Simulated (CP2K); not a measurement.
# SbH3S (SMILES [SH][SbH2]), step by step, part 2 of 2

CP2K 2026.2. The steps go on from the part before.

## 3. Molecular dynamics at PM6 (NVT dynamics, thermostat CSVR) (run 2)

Contents of molecule.xyz:

```xyz
5

S      7.936204     7.060974     7.749197
Sb     7.005533     8.611191     6.054878
H      7.910143     5.814111     7.204689
H      5.899017     9.375623     7.119540
H      8.288163     9.746426     6.147046
```

Contents of mol.inp:

```
&GLOBAL
  PROJECT mol
  RUN_TYPE MD
  PRINT_LEVEL LOW
  SEED 1796
&END GLOBAL

&MOTION
  &MD
    ENSEMBLE NVT
    STEPS 50
    TIMESTEP 0.25
    TEMPERATURE 100
    &THERMOSTAT
      TYPE CSVR
      REGION GLOBAL
      &CSVR
        TIMECON [fs] 50
      &END CSVR
    &END THERMOSTAT
  &END MD
  &PRINT
    &TRAJECTORY
      &EACH
        MD 1
      &END EACH
    &END TRAJECTORY
    &FORCES ON
      &EACH
        MD 1
      &END EACH
    &END FORCES
    &RESTART OFF
    &END RESTART
    &RESTART_HISTORY OFF
    &END RESTART_HISTORY
  &END PRINT
&END MOTION

&FORCE_EVAL
  METHOD QUICKSTEP
  &DFT
    CHARGE 0
    MULTIPLICITY 1
    &QS
      METHOD PM6
      EPS_DEFAULT 1.0E-10
      &SE
        &COULOMB
          CUTOFF [angstrom] 50
          RC_RANGE [angstrom] 0
        &END COULOMB
        &EXCHANGE
          CUTOFF [angstrom] 50
          RC_RANGE [angstrom] 0
        &END EXCHANGE
      &END SE
    &END QS
    &POISSON
      PERIODIC NONE
      POISSON_SOLVER ANALYTIC
    &END POISSON
    &SCF
      SCF_GUESS ATOMIC
      EPS_SCF 1.0E-06
      MAX_SCF 100
      ADDED_MOS 2
      &DIAGONALIZATION
        ALGORITHM STANDARD
      &END DIAGONALIZATION
      &MIXING
        METHOD DIRECT_P_MIXING
        ALPHA 0.4
      &END MIXING
    &END SCF
    &PRINT
      &MOMENTS
        PERIODIC F
        REFERENCE COM
        MAX_MOMENT 1
      &END MOMENTS
      &MULLIKEN OFF
      &END MULLIKEN
      &HIRSHFELD OFF
      &END HIRSHFELD
    &END PRINT
  &END DFT
  &SUBSYS
    &CELL
      ABC [angstrom] 14.4 15.9 13.7
      PERIODIC NONE
    &END CELL
    &TOPOLOGY
      COORD_FILE_NAME molecule.xyz
      COORD_FILE_FORMAT XYZ
      &CENTER_COORDINATES
      &END CENTER_COORDINATES
    &END TOPOLOGY
  &END SUBSYS
&END FORCE_EVAL
```

Run with:

```console
$ OMP_NUM_THREADS=1 cp2k.psmp mol.inp > mol.out
```

What it wrote:

```text
CP2K| version string:                                       CP2K version 2026.2
 CP2K| Input file name                                                   mol.inp

 GLOBAL| Basis set file name                                           BASIS_SET
 GLOBAL| Potential file name                                           POTENTIAL
 GLOBAL| Coordinate file name                                       molecule.xyz
 GLOBAL| Method name                                                        CP2K
 GLOBAL| Project name                                                        mol
 GLOBAL| Run type                                                             MD
 GLOBAL| FFT library                                                       FFTW3
 GLOBAL| Diagonalization library                                       ScaLAPACK
 GLOBAL| Global print level                                                  LOW
 GLOBAL| Total number of message passing processes                             1
 GLOBAL| Number of threads for this process                                    1
 GLOBAL| CPU model name                                                  UNKNOWN

 GENERATE|  Preliminary Number of Bonds generated:                             0
 GENERATE|  Achieved consistency in connectivity generation.

                                   2008 - 2015

 SEMIEMPIRICAL|                             Coulomb Integral cutoff/taper values
 SEMIEMPIRICAL| Cutoff [a.u.]                                             94.486
 SEMIEMPIRICAL| Taper  [a.u.]                                             94.486
 SEMIEMPIRICAL| Range  [a.u.]                                              0.000

 SEMIEMPIRICAL|                            Exchange Integral cutoff/taper values
 SEMIEMPIRICAL| Cutoff [a.u.]                                             94.486
 SEMIEMPIRICAL| Taper  [a.u.]                                             94.486
 SEMIEMPIRICAL| Range  [a.u.]                                              0.000

 TOTAL NUMBERS AND MAXIMUM NUMBERS

  Total number of            - Atomic kinds:                                   3
                             - Atoms:                                          5
                             - Shell sets:                                     9
                             - Shells:                                         9
                             - Primitive Cartesian functions:                 54
                             - Cartesian basis functions:                     23
                             - Spherical basis functions:                     21

  Maximum angular momentum of the orbital basis functions:                     2

 SCF PARAMETERS         Density guess:                                    ATOMIC
                        --------------------------------------------------------
                        max_scf:                                             100
                        max_scf_history:                                       0
                        max_diis:                                              4
                        --------------------------------------------------------
                        eps_scf:                                        1.00E-06
                        eps_scf_history:                                0.00E+00
                        eps_diis:                                       1.00E-01
                        eps_eigval:                                     1.00E-05
                        --------------------------------------------------------
                        level_shift [a.u.]:                             0.000000
                        added MOs                                         2    0
                        --------------------------------------------------------
                        Mixing method:                           DIRECT_P_MIXING
                        --------------------------------------------------------
                        No outer SCF

 MD_PAR| Molecular dynamics protocol (MD input parameters)
 MD_PAR| Ensemble type                                                       NVT
 MD_PAR| Number of time steps                                                 50
 MD_PAR| Time step [fs]                                                 0.250000
 MD_PAR| Temperature [K]                                              100.000000
 MD_PAR| Temperature tolerance [K]                                      0.000000
 MD_PAR| Print MD information every                                    1 step(s)
 MD_PAR| File type   Print frequency [steps]                          File names
 MD_PAR| Coordinates          1                                    mol-pos-1.xyz
 MD_PAR| Velocities           1                                    mol-vel-1.xyz
 MD_PAR| Energies             1                                       mol-1.ener
 MD_PAR| Dump                20                                    mol-1.restart

 ROT| Rotational analysis information
 ROT| Principal axes and moments of inertia [a.u.]
 ROT|                           1                   2                   3
 ROT| Eigenvalues      4.84513915623E+04   1.08021179306E+06   1.08410349386E+06
 ROT|      x             -0.371486573069      0.143760218027     -0.917240822109
 ROT|      y              0.647700514224      0.747951675607     -0.145094227423
 ROT|      z             -0.665193032062      0.647997909464      0.370967571933
 ROT| Number of rotovibrational vectors                                        6

[... 59 lines left out ...]
  *** SCF run converged in    22 steps ***
[... 62 lines left out ...]
  *** SCF run converged in    16 steps ***
[... 61 lines left out ...]
  *** SCF run converged in    11 steps ***
[... 61 lines left out ...]
  *** SCF run converged in    11 steps ***
[... 61 lines left out ...]
  *** SCF run converged in    11 steps ***
[... 61 lines left out ...]
  *** SCF run converged in    11 steps ***
[... 61 lines left out ...]
  *** SCF run converged in    11 steps ***
[... 62 lines left out ...]
  *** SCF run converged in    12 steps ***
[... 61 lines left out ...]
  *** SCF run converged in    11 steps ***
[... 61 lines left out ...]
  *** SCF run converged in    11 steps ***
[... 61 lines left out ...]
  *** SCF run converged in    11 steps ***
[... 61 lines left out ...]
  *** SCF run converged in    11 steps ***
[... 61 lines left out ...]
  *** SCF run converged in    11 steps ***
[... 61 lines left out ...]
  *** SCF run converged in    11 steps ***
[... 61 lines left out ...]
  *** SCF run converged in    11 steps ***
[... 63 lines left out ...]
  *** SCF run converged in    13 steps ***
[... 63 lines left out ...]
  *** SCF run converged in    13 steps ***
[... 63 lines left out ...]
  *** SCF run converged in    13 steps ***
[... 62 lines left out ...]
  *** SCF run converged in    12 steps ***
[... 61 lines left out ...]
  *** SCF run converged in    11 steps ***
[... 63 lines left out ...]
  *** SCF run converged in    13 steps ***
[... 61 lines left out ...]
  *** SCF run converged in    13 steps ***
[... 63 lines left out ...]
  *** SCF run converged in    13 steps ***
[... 63 lines left out ...]
  *** SCF run converged in    13 steps ***
[... 63 lines left out ...]
  *** SCF run converged in    13 steps ***
[... 61 lines left out ...]
  *** SCF run converged in    11 steps ***
[... 61 lines left out ...]
  *** SCF run converged in    11 steps ***
[... 61 lines left out ...]
  *** SCF run converged in    11 steps ***
[... 61 lines left out ...]
  *** SCF run converged in    11 steps ***
[... 61 lines left out ...]
  *** SCF run converged in    11 steps ***
[... 61 lines left out ...]
  *** SCF run converged in    11 steps ***
[... 61 lines left out ...]
  *** SCF run converged in    11 steps ***
[... 61 lines left out ...]
  *** SCF run converged in    11 steps ***
[... 61 lines left out ...]
  *** SCF run converged in    11 steps ***
[... 61 lines left out ...]
  *** SCF run converged in    11 steps ***
[... 61 lines left out ...]
  *** SCF run converged in    11 steps ***
[... 62 lines left out ...]
  *** SCF run converged in    12 steps ***
[... 62 lines left out ...]
  *** SCF run converged in    12 steps ***
[... 62 lines left out ...]
  *** SCF run converged in    12 steps ***
[... 62 lines left out ...]
  *** SCF run converged in    12 steps ***
[... 63 lines left out ...]
  *** SCF run converged in    13 steps ***
[... 63 lines left out ...]
  *** SCF run converged in    13 steps ***
[... 6 lines left out ...]
  Total energy [eV]:                                         -340.93226879805212

  Atomic reference energy [eV]:                               341.40066310437243
  Heat of formation [kcal/mol]:                                10.80143016088403

 SE_DIPOLE| Dipole type                                             non-periodic
 SE_DIPOLE| Moment [a.u.]           0.44474166      -0.79256948       0.78952620
 SE_DIPOLE| Moment [Debye]          1.13042044      -2.01451047       2.00677525
 SE_DIPOLE| Derivative [a.u.]      -0.00005067       0.00002666       0.00004585

 ENERGY| Total FORCE_EVAL ( QS ) energy [hartree]            -12.529030886311098

 MD| ***************************************************************************
 MD| Step number                                                              49
 MD| Time [fs]                                                         12.250000
 MD| Conserved quantity [hartree]                            -0.125283527213E+02
 MD| ---------------------------------------------------------------------------
 MD|                                          Instantaneous             Averages
 MD| CPU time per MD step [s]                      0.022967             0.022491
 MD| Energy drift per atom [K]           0.515955270556E-01   0.321843259557E-01
 MD| Potential energy [hartree]         -0.125290308863E+02  -0.125293900961E+02
 MD| Kinetic energy [hartree]            0.728921994194E-03   0.100545108477E-02
 MD| Temperature [K]                              51.150019            70.554658
 MD| ***************************************************************************
 MD| Estimated peak process memory after this step [MiB]                     141

 --------------------------
 MD STEP:           50 / 50
 --------------------------

 Extrapolation method: ASPC

 Number of electrons:                                                         14
 Number of occupied orbitals:                                                  7
 Number of molecular orbitals:                                                 9

 Number of orbital functions:                                                 21
 Number of independent orbital functions:                                     21

 SCF WAVEFUNCTION OPTIMIZATION

  Step     Update method      Time    Convergence         Total energy    Change
  ------------------------------------------------------------------------------
     1 P_Mix/Diag. 0.40E+00    0.0     0.00020843       -12.5290362080 -1.25E+01
     2 P_Mix/Diag. 0.40E+00    0.0     0.00017052       -12.5290362347 -2.67E-08
     3 DIIS/Diag.  0.15E-04    0.0     0.00029316       -12.5290362569 -2.22E-08
     4 DIIS/Diag.  0.29E-04    0.0     0.00007097       -12.5290363325 -7.56E-08
     5 DIIS/Diag.  0.32E-04    0.0     0.00004625       -12.5290363261  6.39E-09
     6 DIIS/Diag.  0.30E-04    0.0     0.00036127       -12.5290363302 -4.12E-09
     7 DIIS/Diag.  0.81E-05    0.0     0.00007843       -12.5290363490 -1.88E-08
     8 DIIS/Diag.  0.39E-05    0.0     0.00005835       -12.5290363503 -1.29E-09
     9 DIIS/Diag.  0.65E-06    0.0     0.00000542       -12.5290363507 -3.25E-10
    10 DIIS/Diag.  0.46E-06    0.0     0.00000133       -12.5290363507 -1.20E-11
    11 DIIS/Diag.  0.35E-06    0.0     0.00000185       -12.5290363507 -1.91E-12
    12 DIIS/Diag.  0.18E-06    0.0     0.00000138       -12.5290363507 -1.50E-12
    13 DIIS/Diag.  0.18E-06    0.0     0.00000085       -12.5290363507 -2.95E-13

  *** SCF run converged in    13 steps ***

  Core-core repulsion energy [eV]:                            362.23944730524715
  Core Hamiltonian energy [eV]:                              -518.84640672406556
  Two-electron integral energy [eV]:                         -368.65091614443878
  Electronic energy [eV]:                                    -703.17186479628492

  Total energy [eV]:                                         -340.93241749103777

  Atomic reference energy [eV]:                               341.40066310437243
  Heat of formation [kcal/mol]:                                10.79800121890465

 SE_DIPOLE| Dipole type                                             non-periodic
 SE_DIPOLE| Moment [a.u.]           0.44458455      -0.79214001       0.79003270
 SE_DIPOLE| Moment [Debye]          1.13002111      -2.01341889       2.00806263
 SE_DIPOLE| Derivative [a.u.]      -0.00005034       0.00002373       0.00003975

 ENERGY| Total FORCE_EVAL ( QS ) energy [hartree]            -12.529036350677991

 MD| ***************************************************************************
 MD| Step number                                                              50
 MD| Time [fs]                                                         12.500000
 MD| Conserved quantity [hartree]                            -0.125283527466E+02
 MD| ---------------------------------------------------------------------------
 MD|                                          Instantaneous             Averages
 MD| CPU time per MD step [s]                      0.023951             0.022520
 MD| Energy drift per atom [K]           0.499947162223E-01   0.325405337611E-01
 MD| Potential energy [hartree]         -0.125290363507E+02  -0.125293830212E+02
 MD| Kinetic energy [hartree]            0.747519060918E-03   0.100029244429E-02
 MD| Temperature [K]                              52.455015            70.192665
 MD| ***************************************************************************
 MD| Estimated peak process memory after this step [MiB]                     141

 MEMORY| Estimated peak process memory [MiB]                                 141

 -------------------------------------------------------------------------------
 -                                                                             -
 -                                T I M I N G                                  -
 -                                                                             -
 -------------------------------------------------------------------------------
 SUBROUTINE                       CALLS  ASD         SELF TIME        TOTAL TIME
                                MAXIMUM       AVERAGE  MAXIMUM  AVERAGE  MAXIMUM
 CP2K                                 1  1.0    0.003    0.003    1.138    1.138
 qs_mol_dyn_low                       1  2.0    0.004    0.004    1.130    1.130
 qs_forces                           51  4.0    0.003    0.003    1.007    1.007
 velocity_verlet                     50  3.0    0.007    0.007    0.983    0.983
 qs_energies                         51  5.0    0.002    0.002    0.928    0.928
 scf_env_do_scf                      51  6.0    0.001    0.001    0.825    0.825
 scf_env_do_scf_inner_loop          621  7.0    0.030    0.030    0.823    0.823
 qs_scf_new_mos                     621  8.0    0.005    0.005    0.562    0.562
 calculate_dm_sparse                671  9.0    0.002    0.002    0.384    0.384
 cp_dbcsr_plus_fm_fm_t              671 10.0    0.006    0.006    0.380    0.380
 dbcsr_multiply_generic             671 11.0    0.017    0.017    0.288    0.288
 rebuild_ks_matrix                  672  8.7    0.001    0.001    0.216    0.216
 build_se_fock_matrix               672  9.7    0.005    0.005    0.215    0.215
 qs_ks_update_qs_env                621  8.0    0.002    0.002    0.187    0.187
 build_fock_matrix_coulomb          672 10.7    0.040    0.040    0.150    0.150
 -------------------------------------------------------------------------------

 -------------------------------------------------------------------------------
```

Wall time 1.4 s (1 thread of Arm Neoverse V1, shared host).

Step by step:

| step | potential energy change (eV) | largest force (eV/Å) | temperature (K) |
| --- | --- | --- | --- |
| 0 | 0.0000 | 0.0024 | 100 |
| 3 | 0.0010 | 0.1432 | 92 |
| 6 | 0.0038 | 0.2777 | 84 |
| 9 | 0.0073 | 0.3885 | 74 |
| 12 | 0.0104 | 0.4618 | 63 |
| 15 | 0.0121 | 0.4908 | 68 |
| 18 | 0.0121 | 0.4743 | 71 |
| 21 | 0.0107 | 0.4139 | 80 |
| 24 | 0.0088 | 0.3154 | 82 |
| 27 | 0.0074 | 0.1982 | 76 |
| 30 | 0.0073 | 0.1688 | 78 |
| 33 | 0.0086 | 0.2065 | 72 |
| 36 | 0.0112 | 0.2379 | 66 |
| 39 | 0.0145 | 0.3302 | 56 |
| 42 | 0.0174 | 0.4076 | 45 |
| 45 | 0.0195 | 0.4545 | 49 |
| 48 | 0.0204 | 0.4674 | 55 |
| 50 | 0.0202 | 0.4560 | 52 |

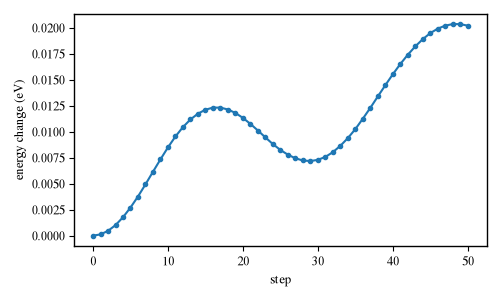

Energy along the run.

## 4. Summary of results

What follows sums up all 2 parts.

| quantity | value |
| --- | --- |
| run 1, PM6: total energy at the end | -12.52978 Eh |
| run 1, PM6: dipole moment | 3.02 D |
| run 1, PM6: heat of formation | 10.3 kcal/mol |
| run 2, PM6: potential energy of the last frame | -12.52904 Eh |

What this shows: The optimisation (run 1, PM6) took 16 steps. The run spans only 12 fs, so it is not equilibrated: the temperature averages 63 K over its second half, against 100 K at the start, as kinetic energy flows into the vibrations of a start near a minimum.
